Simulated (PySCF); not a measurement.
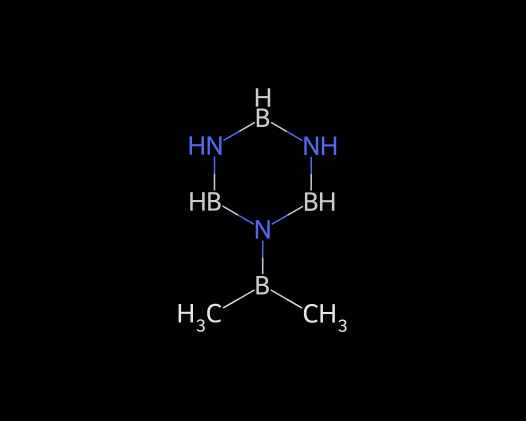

The drawing above gives the connectivity. The geometry was computed by an optimisation with PBE0-D3(BJ)/def2-SVP. No frequency run is at hand to confirm it as a minimum.

Describe the 3D structure.

It has 20 atoms: 2 carbon, 11 hydrogen, 4 boron and 3 nitrogen (C₂H₁₁B₄N₃). Its SMILES string is `CB(C)N1BNBNB1`. Independent rings (smallest set): 1 of 6 members. Among its groups: B–H bond. This geometry has C2 symmetry. Coordination: 2 C tetrahedral; 4 B trigonal planar; 3 N trigonal planar.

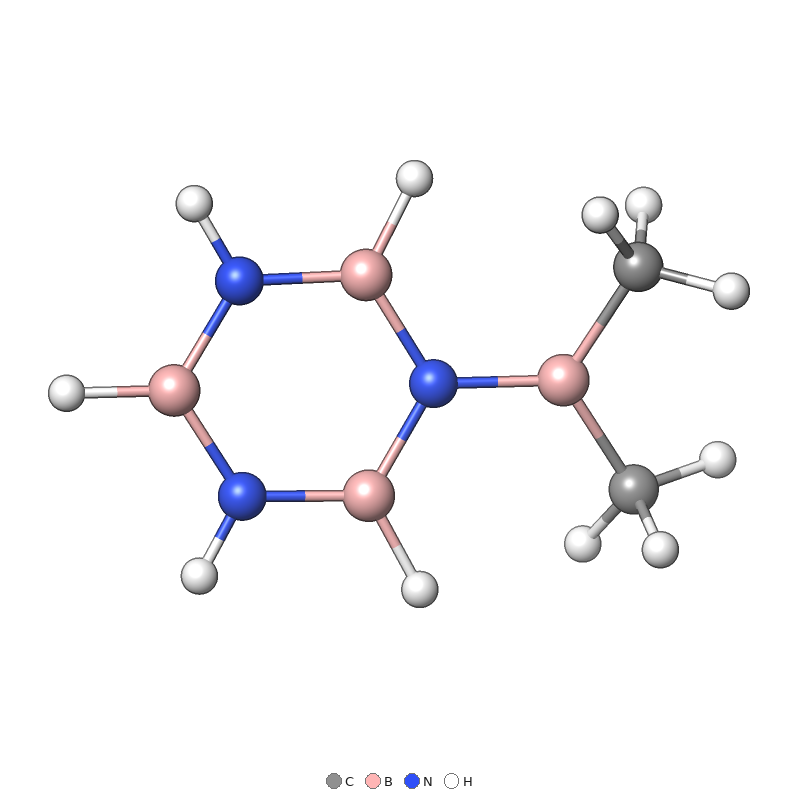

Cost: the PBE0-D3(BJ)/def2-SVP geometry optimisation behind this needed 12 min of wall time on one thread of Intel Xeon at 2.5 GHz. Shared host.
